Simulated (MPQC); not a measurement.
# HF/STO-2G run of AlH2F (SMILES [H][Al]([H])[F])

Aim: the energy change on altering one bond length of AlH2F at HF/STO-2G, from 2 runs. 

The calculation is run with MPQC 2.3.1.

6 further runs of the same task are left out: 2 that didn't finish, 4 set aside as unsound or not needed.

## (1) The molecule

AlH2F has 4 atoms, charge 0, and is taken as a singlet. SMILES: `[H][Al]([H])[F]`. Geometry: a GFN2-xTB relaxation, a rough one for these elements and not checked as a minimum.

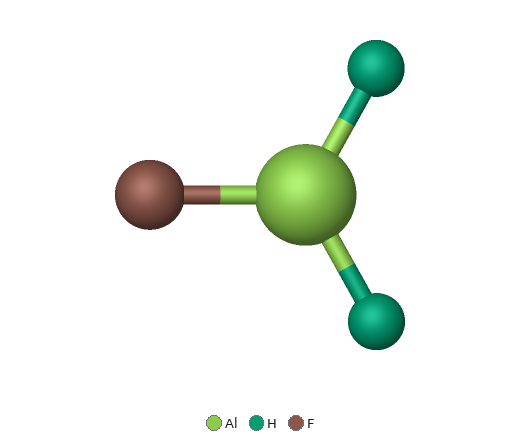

The structure, seen from a chosen angle (aluminium green, hydrogen teal, fluorine brown).

## (2) Energy and gradient at HF/STO-2G

File input.in:

```
% AlFH2
molecule<Molecule>: (
  symmetry = c1
  unit = bohr
  { atoms geometry } = {
    Al [ 0.03703863   0.06175625   0.00177634 ]
    H  [ 2.92323624  -0.03376941   0.02660734 ]
    H  [ -1.39648871   2.56779765  -0.03669848 ]
    F  [ -1.56378616  -2.59578450   0.00831479 ]
  }
)
basis<GaussianBasisSet>: (
  name = "STO-2G"
  molecule = $:molecule
  puream = no
)
mpqc: (
  checkpoint = no
  savestate = no
  restart = no
  do_energy = yes
  do_gradient = yes
  optimize = no
  mole<CLHF>: (
    molecule = $:molecule
    basis = $:basis
    total_charge = 0
    memory = 1000000000
    print_evals = yes
    print_npa = yes
    maxiter = 80
    guess_wavefunction<CLHF>: (
      molecule = $:molecule
      total_charge = 0
      memory = 1000000000
      value_accuracy = 1e-3
      basis<GaussianBasisSet>: (
        name = "MINI (Huzinaga)"
        molecule = $:molecule
      )
    )
  )
)
```

Launch:

```bash
$ mpqc input.in > input.out
```

Output:

```text
MPQC: Massively Parallel Quantum Chemistry
[...]
      CLSCF::init: total charge = 0
[...]
      nbasis = 16
[...]
      iter     1 energy = -340.2426517478 delta = 5.51467e-01
[...]
  LUMO is    13   A =   0.207358
  total scf energy = -328.4398621365
[...]
Value of the MolecularEnergy: -328.4398621365
  Gradient of the MolecularEnergy:
      1   -0.0018516883
      2   -0.0028547056
      3    0.0001325884
      4   -0.0149672248
      5    0.0029824807
      6   -0.0002086487
      7    0.0096988076
      8   -0.0119498400
      9    0.0001536385
     10    0.0071201056
     11    0.0118220649
     12   -0.0000775782
[...]
      symmetry = c1
[...]
```

Wall time 0.5 s (1 thread of Intel Xeon at 2.50GHz (Skylake/Cascade Lake), shared host).

## (3) The distorted shape

File run.in:

```
% emacs should use -*- KeyVal -*- mode
molecule<Molecule>: (
   symmetry = c1
   unit = bohr
   { atoms geometry } = {
      Al [ -1.40605261     0.10951908    -0.01063916 ]
      H  [ 2.92323624    -0.03376941     0.02660734 ]
      H  [ -2.83957995     2.61556048    -0.04911398 ]
      F  [ -3.00687741    -2.54802167    -0.00410071 ]
   }
)
basis<GaussianBasisSet>: (
   name = "STO-2G"
   molecule = $:molecule
   puream = no
)
mpqc: (
   checkpoint = no
   savestate = no
   restart = no
   do_energy = yes
   do_gradient = yes
   optimize = no
   mole<CLHF>: (
      molecule = $:molecule
      basis = $:basis
      total_charge = 0
      memory = 1000000000
      print_evals = yes
      print_npa = yes
      maxiter = 80
      guess_wavefunction<CLHF>: (
         molecule = $:molecule
         total_charge = 0
         memory = 1000000000
         value_accuracy = 1e-3
         basis<GaussianBasisSet>: (
            name = "MINI (Huzinaga)"
            molecule = $:molecule
         )
      )
   )
)
```

Launch:

```bash
$ mpqc run.in > run.out
```

Output:

```text
MPQC: Massively Parallel Quantum Chemistry
[...]
      CLSCF::init: total charge = 0
[...]
      nbasis = 16
[...]
      iter     1 energy = -340.1829123000 delta = 5.54609e-01
[...]
  LUMO is    13   A =   0.204956
  total scf energy = -328.3396734887
[...]
Value of the MolecularEnergy: -328.3396734887
  Gradient of the MolecularEnergy:
      1   -0.1166073919
      2    0.0018576689
      3   -0.0009040834
      4    0.1015770463
      5   -0.0016689448
      6    0.0008272704
      7    0.0088048986
      8   -0.0126154249
      9    0.0001601867
     10    0.0062254470
     11    0.0124267008
     12   -0.0000833737
[...]
      symmetry = c1
[...]
```

Run time: 0.45 s. Hardware: 1 thread of Intel Xeon at 2.50GHz (Skylake/Cascade Lake), shared host.

## (4) What came out

At HF/STO-2G:

| quantity | value |
| --- | --- |
| first shape: total energy | -328.43986 Eh |
| first shape: HOMO energy | -9.31 eV |
| first shape: LUMO energy | 5.64 eV |
| first shape: HOMO–LUMO gap | 14.95 eV |
| first shape: largest force on an atom | 0.791 eV/Å |
| distorted shape: total energy | -328.33967 Eh |
| distorted shape: HOMO energy | -7.28 eV |
| distorted shape: LUMO energy | 5.58 eV |
| distorted shape: HOMO–LUMO gap | 12.85 eV |
| distorted shape: largest force on an atom | 5.997 eV/Å |
| energy change with the Al1–H2 bond stretched from 1.528 to 2.292 Å | 2.726 eV |

In words: With the Al1–H2 bond stretched from 1.528 to 2.292 Å the energy rises by 2.73 eV (63 kcal/mol). The first shape isn't relaxed at this level, so the change isn't measured from a minimum. The minimal basis adds a large error of its own. The largest force (first shape) is 0.79 eV/Å: the shape isn't a stationary point for this species at this level.
